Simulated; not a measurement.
**LaSb (Fm-3m): phonons and vibrational spectra**

The cell of LaSb (Fm-3m) is at rest. What are its phonons? After the zone centre comes a 4×4×4 q mesh on a 12×12×12 k mesh.

Program: an electronic-structure code. Level of theory: DFT PBEsol, scalar-relativistic, plane waves, PAW; PAW set soft_1. Results are calculated unless marked as measured.

## (1) The structure

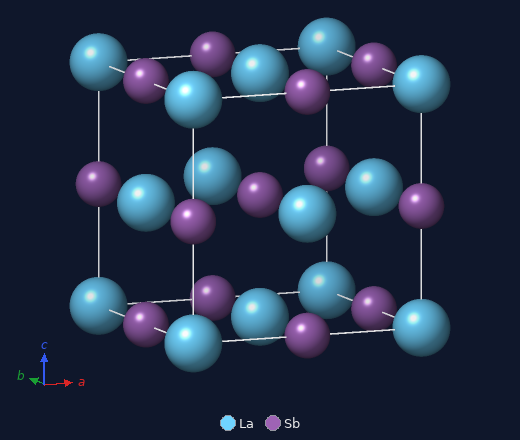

The starting structure, seen slightly off an axis (lanthanum blue, antimony purple). This picture shows the conventional cell, with its axes. Some periodic images of atoms are drawn too.

Coordinates:

```cif
data_structure
_symmetry_space_group_name_H-M 'Fm-3m'
_symmetry_Int_Tables_number 225
_cell_length_a 6.4524
_cell_length_b 6.4524
_cell_length_c 6.4524
_cell_angle_alpha 90.000
_cell_angle_beta 90.000
_cell_angle_gamma 90.000
_cell_volume 268.64
loop_
_atom_site_label
_atom_site_type_symbol
_atom_site_symmetry_multiplicity
_atom_site_Wyckoff_symbol
_atom_site_fract_x
_atom_site_fract_y
_atom_site_fract_z
_atom_site_occupancy
La1 La 4 a 0.00000 0.00000 0.00000 1
Sb1 Sb 4 b 0.50000 0.00000 0.00000 1
```

## (2) Linear response at the zone centre

The cell comes from relaxations at this level that are not shown. The zone centre comes first: it holds the modes that light can see, as far as symmetry allows. No field response is asked, since the mesh shows no gap.

File input.yaml:

```yaml
crystal:
  lattice:
    - [0.0, 3.2262229405, 3.2262229405]
    - [3.2262229405, 0.0, 3.2262229405]
    - [3.2262229405, 3.2262229405, 0.0]
  atoms:
    - { symbol: La, position: [0.0, 0.0, 0.0] }
    - { symbol: Sb, position: [0.5, 0.5, 0.5] }
kpoints:
  mp_grid: { grid: [12, 12, 12] }
hamiltonian:
  xc: pbesol
  pseudopotentials: { kind: paw, paw: { folder: soft_1 }, xc_functional: pbe }
scf:
  occupations: { method: methfessel_paxton, width: 0.2 }
output:
  eigenvalues: true
phonons:
  method: dfpt
```

The run is started by

```bash
dft run input.yaml --threads 4 --pin off --max-ram 10240MiB --backend cpu --events-out ev --progress --plain --runs-dir out
```

Numbers of over 12 decimals in the logs are rounded to 6 here.

The log of the run:

```text
Engine: dft, x86_64-unknown-linux-gnu
Pseudopotentials: kind: paw
Pseudopotential: La, paw, valence charge 11, recommended cutoff 420 eV (normal), soft_1/La.paw
Pseudopotential: Sb, paw, valence charge 15, recommended cutoff 420 eV (normal), soft_1/Sb.paw
Functional definition: PBEsol
  exchange = pbesol_x
  correlation = pbesol_c
Crystal: 2 atoms, lattice volume = 67.160 Å³
Basis set: ecut = 420 eV, 1363 PW (Γ), exchange–correlation on 64×64×64 points (8 copies of the dense FFT grid, shifted against one another)
Bands: 17, of which v1, the nominal top of the filled ones, is band 13 counted from 1 (12 counted from 0)
Symmetry: 48 space group operations
k-points: 163 of 1728 (irreducible under 8 space group operations, time reversal used)
Non-local potential: La, projectors of the file, l = 0: 3, l = 1: 2, l = 2: 2, l = 3: 3
Non-local potential: Sb, projectors of the file, l = 0: 2, l = 1: 2, l = 2: 2, l = 3: 1
PAW form: soft (Blöchl's): semilocal exchange-correlation on the pseudo side does not see the compensation charge
PAW frozen core: La, regenerated for the run's functional, and the local potential with it (the file was generated under x = pbe(κ = 0.804, μ = 0.219515), c = pbe(β = 0.066725))
PAW frozen core: Sb, regenerated for the run's functional, and the local potential with it (the file was generated under x = pbe(κ = 0.804, μ = 0.219515), c = pbe(β = 0.066725))
PAW one-centre angular grid: La, 590 points (default); XC on 64 Gauss nodes
PAW one-centre angular grid: Sb, 590 points (default); XC on 64 Gauss nodes
Initial density: superposition of atomic densities (chi_scale 0.1, normalization cell, long waves kept (reshape's long-wave potential 0.00 eV rms))
Initial wavefunctions: pseudopotential atomic-orbital guess
Functional: x = pbesol(κ = 0.804, μ = 0.123457), c = pbesol(β = 0.046)
SCF iter   1: F=—  HF=-12572.491746 eV  |F-HF|=—  |Δ(HF+E_count)|=         —  Δρ=3.06e-2  dr2=1.15e0  ethr=3.10e-3  ⟨swp⟩=4.7  Hψ=11617  notcnv=0
preconditioner: auto → Kerker (q_TF=auto, 2.329 Å⁻¹)  [metal: Δε(μ)=0.123 eV  Ē_g=10.163 eV  σ=0.200 eV  W_gap=0.45  n_scr=14 (ndim 8)  ℏωp=17.0 eV  f_vac=0.000  D(μ)=0.42/eV (n_scr^D=0)]
SCF iter   2: F=—  HF=-12572.183522 eV  |F-HF|=—  |Δ(HF+E_count)|=   3.08e-1  S|Δr|=    0.00e0  Δρ=1.57e-2  dr2=2.22e-1  ethr=3.10e-3  ⟨swp⟩=4.0  Hψ=7093  notcnv=0
SCF iter   3: F=—  HF=-12572.144488 eV  |F-HF|=—  |Δ(HF+E_count)|=   3.90e-2  S|Δr|=    0.00e0  Δρ=5.10e-3  dr2=1.80e-2  ethr=8.53e-4  ⟨swp⟩=3.0  Hψ=5379  notcnv=0
SCF iter   4: F=—  HF=-12572.144455 eV  |F-HF|=—  |Δ(HF+E_count)|=   3.26e-5  S|Δr|=    0.00e0  Δρ=1.38e-3  dr2=2.44e-3  ethr=6.93e-5  ⟨swp⟩=2.0  Hψ=3849  notcnv=0
SCF iter   5: F=—  HF=-12572.144250 eV  |F-HF|=—  |Δ(HF+E_count)|=   2.06e-4  S|Δr|=    0.00e0  Δρ=3.19e-4  dr2=8.75e-5  ethr=9.40e-6  ⟨swp⟩=2.1  Hψ=4280  notcnv=0
SCF iter   6: F=—  HF=-12572.144238 eV  |F-HF|=—  |Δ(HF+E_count)|=   1.21e-5  S|Δr|=    0.00e0  Δρ=1.09e-4  dr2=9.20e-6  ethr=3.37e-7  ⟨swp⟩=2.0  Hψ=4851  notcnv=0
SCF iter   7: F=—  HF=-12572.144239 eV  |F-HF|=—  |Δ(HF+E_count)|=   1.70e-6  S|Δr|=    0.00e0  Δρ=2.52e-5  dr2=5.97e-7  ethr=3.54e-8  ⟨swp⟩=2.2  Hψ=4073  notcnv=0
SCF iter   8: F=—  HF=-12572.144239 eV  |F-HF|=—  |Δ(HF+E_count)|=   3.41e-7  S|Δr|=    0.00e0  Δρ=4.69e-6  dr2=1.07e-8  ethr=2.30e-9  ⟨swp⟩=2.3  Hψ=4405  notcnv=0
SCF iter   9: F=—  HF=-12572.144239 eV  |F-HF|=—  |Δ(HF+E_count)|=   4.10e-9  S|Δr|=    0.00e0  Δρ=3.51e-7  dr2=4.14e-11  ethr=4.12e-11  ⟨swp⟩=2.0  Hψ=4613  notcnv=0
SCF iter  10: F=-12572.144239 eV  HF=-12572.144239 eV  |F-HF|=0.00e0  |Δ(HF+E_count)|=  5.46e-11  S|Δr|=    0.00e0  Δρ=7.48e-8  dr2=4.43e-12  ethr=1.00e-12  ⟨swp⟩=7.7  Hψ=16509  notcnv=0
the search or the solves at the SCF's close seem to have found levels that the self-consistency loop had missed (the run counts 3). By its estimate they hold under 1e-12 electrons; where the run keeps them, the occupations were computed again with them
SCF 1 converged in 10 iterations: F = -12572.144239 eV  dr2 = 4.43e-12
  greatest PAW one-centre occupation: 0.995 electrons in one spin orbital (limit 2), on the Sb atom at site 1 (counted from 0), in its partial waves of l = 2
DFPT response loops at Γ: preconditioner auto → Kerker (q_TF=auto, 2.329 Å⁻¹) (partly filled bands, converged f_vac=0.000); β = 1.00, the filter's whole step (`scf.mixing.beta` (0.50) is not read by the response loops under this deck's `scf.mixing.preconditioner`; to damp them name `kerker` or `kerker_dos`, under which they read `scf.mixing.beta`, and type it under 1.00, their step now; both keys bind the ground state too); Broyden in place of MSR1
SCF converged after 10 iterations
Stability not checked: this state was not tested for a lower state beside it, because cold or Methfessel-Paxton smearing, or corrected tetrahedra, fill the levels in a way that the test cannot read (fill_not_monotonic; see scf.lower_state_search)
Free energy (F): -12572.144239 eV
Harris-Foulkes:  -12572.144239 eV  (|F-HF|=0.00e0)
Internal energy: -12572.145721 eV  (E = F + TS)
E sigma→0 (E₀):  -12572.144609 eV
Entropy (-TS):   0.001482 eV (0.741 meV/atom)
Fermi energy:    9.788788 eV
Step filling:    the computed levels leave a gap of 0.0866 eV = 0.4 smearing widths at the electron count; against every level under it full and every level over it empty, smearing changes F+E_penalty+E_count by +0.458 meV and its σ→0 estimate by +0.088 meV
--- Per-component energies (eV) ---
  E_band       = -208.489833
  E_kinetic    = 349.973244
  E_local      = -2019.889851  (includes V_loc(G=0)·N_el)
  E_nonlocal   = 482.353305
  E_hartree    = 825.962757
  E_xc         = -239.712772
  E_vxc        = -235.164078  (∫ρ·V_xc dr)
  E_paw        = -9799.960114  (= ΣΔE_a)
  E_vpaw       = -437.688099  (= ΣTr[D̂ρ^β])
  E_aug_tail   = 0.000132  (compensation charges beyond the density's cutoff)
  E_ewald      = -2171.373313
  E_core_change = 0.500891  (= ΣΔE_core)
  E_smearing   = 0.001482  (= −TS)
  E_closure    = 0.000000  (closes the sum)
  Σ components = -12572.144239   (vs F -12572.144239, Δ=0.00e0)
--- Band table (eV; the first three rows and the last of 163) ---
  k-point 0: bands = [... 9 lower, 0.7766, 10.0064, 10.0064, 10.0064, 11.0486, 11.0486, 11.0486, 11.7498]
  k-point 1: bands = [... 9 lower, 0.8559, 9.5922, 9.7498, 9.7498, 11.0902, 11.1389, 11.1389, 11.8296]
  k-point 2: bands = [... 9 lower, 1.0784, 8.7753, 9.2588, 9.2588, 11.1246, 11.3418, 11.3418, 11.9607]
  k-point 162: bands = [... 9 lower, 1.6690, 8.0054, 8.3923, 8.3923, 11.5130, 11.5130, 11.9826, 11.9826]
--- Phonons (Γ-DFPT): 2 representative perturbations + reference, on 163 of 1728 k-points (Σ response iterations 6) ---
  k mesh reduced under 8 symmetry operations, with k and −k counted as one. Each operation leaves every solved perturbation unchanged. A smaller set is not used because it would not reduce the number of displacements times k-points to solve
  ASR residual: 2.270e-5 → 0.000e0 eV/Å²; symmetrization residual: 1.570e-6 eV/Å²
  ASR residual per site (eV/Å²): 1.90e-5 2.27e-5
  Γ frequencies (cm⁻¹): 0.00 0.00 0.00 125.70 125.70 125.70
  non-analytic LO–TO correction: not included (Born effective charges unavailable; polar crystals: no LO–TO splitting at Γ)
```

Wall time 12 s (4 threads of Intel Xeon Platinum 8488C (Sapphire Rapids), shared host); peak memory 0.98 GiB; 40 s of CPU time.

Numbers from this step:

| Item | Value |
| --- | --- |
| volume per atom | 33.58 Å³ |
| gap on the k-mesh | 0 eV |
| sum-rule residual before enforcement | 2.27e-5 eV/Å² |
| point group | m-3m |
| highest optical mode at the zone centre (no LO-TO term) | 125.7 cm⁻¹ |
| lowest optical zone-centre mode | 125.7 cm⁻¹ |

Patterns of degenerate modes are one choice out of their space. The modes at Γ (shares of kinetic energy by element, %):

| mode | frequency (cm⁻¹) | symmetry | La % | Sb % |
| --- | --- | --- | --- | --- |
| 1 | 0.0 | acoustic | 53 | 47 |
| 2 | 0.0 | acoustic | 53 | 47 |
| 3 | 0.0 | acoustic | 53 | 47 |
| 4 | 125.7 | T1u | 47 | 53 |
| 5 | 125.7 | T1u | 47 | 53 |
| 6 | 125.7 | T1u | 47 | 53 |

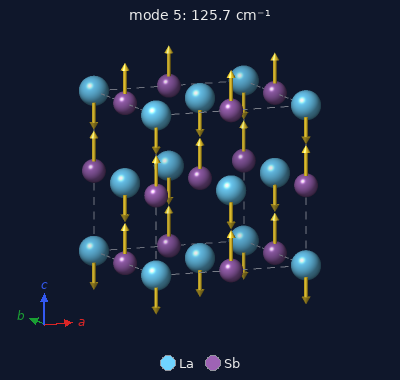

Displacement patterns of mode 5 at Γ; arrows are exaggerated. Some periodic images of atoms are drawn too.

Before it was imposed, the acoustic sum rule was missed by 2.3e-5 eV/Å². Small misses are needed for a sound result but don't prove that mesh and cutoff are converged. The lowest optical mode is real, 126 cm⁻¹.

## (3) Response at finite wavevector

Stability and thermal properties need the whole zone. Linear response on a 4×4×4 q mesh gives force constants as far as a supercell of that size would.

input.yaml, as its differences from that of step 2:

```diff
@@ -19 +19,8 @@
   method: dfpt
+  qmesh: [4, 4, 4]
+  temperatures: { t_max: 1000, t_step: 50 }
+  qpath:
+    path:
+      - [[0.0, 0.0, 0.0], [0.5, 0.0, 0.5], [0.625, 0.25, 0.625]]
+      - [[0.375, 0.375, 0.75], [0.0, 0.0, 0.0], [0.5, 0.5, 0.5], [0.5, 0.25, 0.75], [0.5, 0.0, 0.5]]
+    npoints: 10
```

The log of the run:

```text
[...]
Crystal: 2 atoms, lattice volume = 67.160 Å³
Basis set: ecut = 420 eV, 1363 PW (Γ), exchange–correlation on 64×64×64 points (8 copies of the dense FFT grid, shifted against one another)
Bands: 17, of which v1, the nominal top of the filled ones, is band 13 counted from 1 (12 counted from 0)
Symmetry: 48 space group operations
k-points: 72 of 1728
[...]
SCF iter   1: F=—  HF=-12572.491826 eV  |F-HF|=—  |Δ(HF+E_count)|=         —  Δρ=3.06e-2  dr2=1.15e0  ethr=3.10e-3  ⟨swp⟩=4.8  Hψ=5119  notcnv=0
[...]
SCF iter  10: F=-12572.144239 eV  HF=-12572.144239 eV  |F-HF|=1.82e-12  |Δ(HF+E_count)|=  7.28e-11  S|Δr|=    0.00e0  Δρ=8.92e-8  dr2=5.62e-12  ethr=1.00e-12  ⟨swp⟩=7.5  Hψ=7355  notcnv=0
[...]
SCF 1 converged in 10 iterations: F = -12572.144239 eV  dr2 = 5.62e-12
[...]
iter 1 solved again at ethr=8.32e-7 eV; its pass at ethr=3.10e-3 eV (dr2=2.16e-4 eV) is discarded
SCF iter   1: F=—  HF=-12572.144237 eV  |F-HF|=—  |Δ(HF+E_count)|=         —  Δρ=1.52e-6  dr2=2.98e-9  ethr=8.32e-7  ⟨swp⟩=3.0  Hψ=9343  notcnv=0
eigensolver tolerance schedule: the retry pair's looser diagonalisation over-reported the residual by 72701.12 of it (diagonalisation noise at an unbounded share of the residual, at the tolerance the schedule requests for it); recorded, not acted on — ethr = c·dr2/N_el stays at c = 1.0e-1
[...]
SCF iter   2: F=—  HF=-12572.144239 eV  |F-HF|=—  |Δ(HF+E_count)|=   1.79e-6  S|Δr|=    0.00e0  Δρ=7.48e-7  dr2=5.41e-10  ethr=1.14e-11  ⟨swp⟩=4.1  Hψ=3852  notcnv=0
[...]
SCF iter   7: F=-12572.144239 eV  HF=-12572.144239 eV  |F-HF|=5.46e-12  |Δ(HF+E_count)|=  5.46e-12  S|Δr|=    0.00e0  Δρ=8.51e-8  dr2=9.18e-12  ethr=1.00e-12  ⟨swp⟩=1.8  Hψ=2950  notcnv=0
SCF 2 converged in 7 iterations: F = -12572.144239 eV  dr2 = 9.18e-12
phonons: the bands overlap, so this run is a metal and interpolates without the dipole-dipole term. If the crystal is really an insulator or semiconductor, its LO-TO splitting is missing
NSCF: frozen V_eff on 72 k-points
[...]
DFPT response loops at q = (0, 0, 0) (fractional): preconditioner auto → Kerker (q_TF=auto, 2.329 Å⁻¹) (partly filled bands, converged f_vac=0.000); β = 1.00, the filter's whole step (`scf.mixing.beta` (0.50) is not read by the response loops under this deck's `scf.mixing.preconditioner`; to damp them name `kerker` or `kerker_dos`, under which they read `scf.mixing.beta`, and type it under 1.00, their step now; both keys bind the ground state too); Broyden in place of MSR1
[...]
SCF converged after 10 iterations
[...]
Free energy (F): -12572.144239 eV
[...]
Internal energy: -12572.145721 eV  (E = F + TS)
E sigma→0 (E₀):  -12572.144609 eV
Entropy (-TS):   0.001482 eV (0.741 meV/atom)
Fermi energy:    9.788788 eV
[...]
--- Band table (eV; the first three rows and the last of 72) ---
  k-point 0: bands = [... 9 lower, 0.7766, 10.0064, 10.0064, 10.0064, 11.0486, 11.0486, 11.0486, 11.7498]
  k-point 1: bands = [... 9 lower, 0.8559, 9.5922, 9.7498, 9.7498, 11.0902, 11.1389, 11.1389, 11.8296]
  k-point 2: bands = [... 9 lower, 1.0784, 8.7753, 9.2588, 9.2588, 11.1246, 11.3418, 11.3418, 11.9607]
  k-point 71: bands = [... 9 lower, 1.6690, 8.0054, 8.3923, 8.3923, 11.5130, 11.5130, 11.9826, 11.9826]
--- Phonons (Γ-DFPT): 2 representative perturbations + reference (Σ response iterations 6) ---
  ASR residual: 2.374e-5 → 0.000e0 eV/Å²; symmetrization residual: 5.964e-6 eV/Å²
  ASR residual per site (eV/Å²): 2.37e-5 1.34e-5
  Γ frequencies (cm⁻¹): 0.00 0.00 0.00 125.70 125.70 125.70
--- Phonons (arbitrary-q DFPT): 8 irreducible q on the 4×4×4 mesh ---
  q = [0.0000, 0.0000, 0.0000] (star 1, of the zone-centre solve; hermiticity 3.16e-6, symmetrization 3.33e-11): -0.00 -0.00 0.00 125.70 125.70 125.70
  q = [0.0000, 0.0000, 0.2500] (star 8, 2 solved perturbations on 936 of 1728 k-point pairs; hermiticity 1.24e-6, symmetrization 3.16e-12): 58.60 58.60 77.05 124.31 124.31 154.90
[...]
q = [0.0000, 0.2500, 0.2500] (star 6, 4 solved perturbations in 1608 linear systems a pass and spin channel, the states on 510 of 1728 k-point pairs; hermiticity 1.34e-6, symmetrization 6.43e-13): 38.91 38.91 102.15 129.05 129.52 129.52
[...]
sum rule: each row above includes the acoustic sum rule's correction from the zone centre's row sums; it moved no ω² by more than (0.22 cm⁻¹)²
  mesh force constants: q→R imaginary residual 3.79e-18; ASR residual 2.374e-5 → 0.000e0 eV/Å²; symmetrization residual 2.665e-15 eV/Å²
  interpolated dispersion: 62 rows × 6 modes
  density of states and harmonic sums: on the 20×20×20 q-mesh, interpolated from the force constants of a 4×4×4 supercell (no non-analytic term)
  largest difference from the sums on the solved wave vectors: F 1.37e-2 eV, S 1.77e-5 and C_V 4.01e-6 eV/K
  zero-point energy: 0.038893 eV/cell   skipped modes (ω ≤ 0): 3   left out of the sums: 6.25e-5 of the cell's modes: C_V's classical limit lies that fraction below 3 k_B per atom; for a crystal, a wire or a layer, F and S can be off by more, and a phonons.interpolated_qmesh denser along its periods is the remedy for the sampling
```

Elapsed: 5.1 min, on 4 threads; peak memory 5.1 GiB.

This step gave:

```yaml
sum_rule_residual_before_enforcement: 2.37e-5 eV/Å²
lowest_frequency_on_the_path: 0 cm⁻¹
highest_frequency_on_the_path_or_at_a_solved_wavevector: 157.3 cm⁻¹
mean_frequency: 104.6 cm⁻¹
debye_temperature_second_moment: 202 K
logarithmic_mean_frequency: 99.2 cm⁻¹
lowest_mode_on_the_q_mesh_acoustic_modes_at_gamma_apart: 38.91 cm⁻¹
zero_point_energy_per_atom: 19.45 meV
heat_capacity_at_300_k: 24.39 J/(mol atoms K)
vibrational_entropy_at_300_k: 43.76 J/(mol atoms K)
```

Frequencies (cm⁻¹) solved at each irreducible wavevector; negative means imaginary. Frequencies by wavevector, by row:

| q in reciprocal lattice units | star | mode 1 | mode 2 | mode 3 | mode 4 | mode 5 | mode 6 |
| --- | --- | --- | --- | --- | --- | --- | --- |
| 0 0 0 | 1 | 0 | 0 | 0 | 125.7 | 125.7 | 125.7 |
| 0 0 0.25 | 8 | 58.6 | 58.6 | 77 | 124.3 | 124.3 | 154.9 |
| 0 0 -0.5 | 4 | 97 | 97 | 107.6 | 107.6 | 125.1 | 142.8 |
| 0 0.25 0.25 | 6 | 38.9 | 38.9 | 102.2 | 129.1 | 129.5 | 129.5 |
| 0 0.25 -0.5 | 24 | 75.4 | 83.3 | 93.7 | 122 | 129.6 | 140.4 |
| 0 0.25 -0.25 | 12 | 54.4 | 95.5 | 110.8 | 116.9 | 133.7 | 135.5 |
| 0 -0.5 -0.5 | 3 | 58.4 | 58.4 | 77.2 | 125.5 | 125.5 | 137.2 |
| 0.25 -0.5 -0.25 | 6 | 68.1 | 68.1 | 115 | 117.5 | 136 | 136 |

Interpolated from a 4×4×4 q mesh. The phonon branches at the labelled points (cm⁻¹):

| point | branch 1 | branch 2 | branch 3 | branch 4 | branch 5 | branch 6 |
| --- | --- | --- | --- | --- | --- | --- |
| Γ | 0 | 0 | 0 | 126 | 126 | 126 |
| X | 58 | 58 | 77 | 126 | 126 | 137 |
| U | 71 | 80 | 90 | 121 | 136 | 138 |
| jump to K | 71 | 80 | 90 | 121 | 136 | 138 |
| Γ | 0 | 0 | 0 | 126 | 126 | 126 |
| L | 97 | 97 | 108 | 108 | 125 | 143 |
| W | 68 | 68 | 115 | 118 | 136 | 136 |
| X | 58 | 58 | 77 | 126 | 126 | 137 |

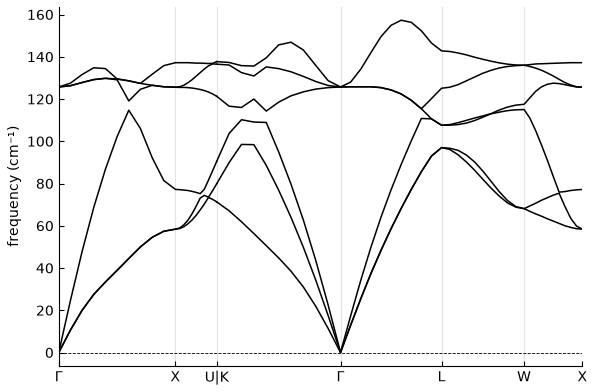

Phonon branches along the path.

(Part 1 of 2 ends here.)

[Logs are printed without paths, hosts, clocks, repeated set-up lines and the standing remarks that a program may print on its own settings, such as how far it seeks lower states.]

[Hosts, paths, dates, database ids (printed as entryN), source tags and the programs' standing remarks are cut or masked in the printed files.]
